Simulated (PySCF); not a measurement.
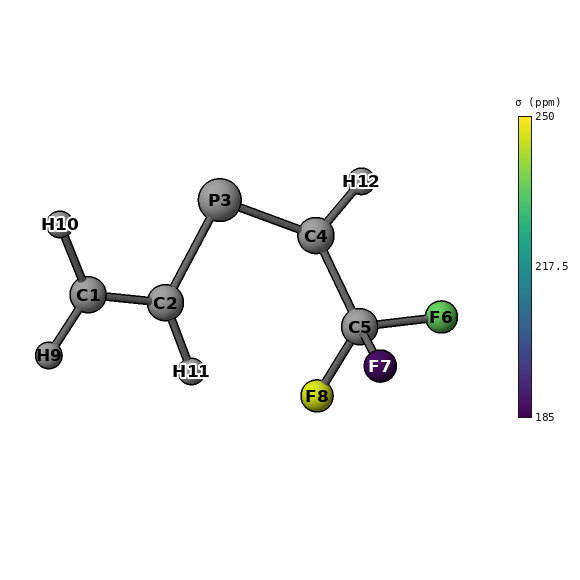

Atoms are coloured by their isotropic NMR shieldings (F only, the others grey). Geometry: a distorted geometry made from a computed GFN2-xTB structure, not a minimum. Level of theory: GIAO PBE0/pcSseg-1 NMR shielding, non-relativistic, gas phase (PySCF 2.14.0).

List the isotropic NMR shieldings of the F atoms.

```
atom  σ (ppm)
  F6    234.7
  F7    187.6
  F8    245.8
```

Cost: the PBE0/pcSseg-1 NMR shielding run behind this (12 atoms in its input) took 22 s on one thread of Intel Xeon Platinum 8488C, with a peak memory of 0.73 GiB. The host was shared with other jobs, which can slow a run.
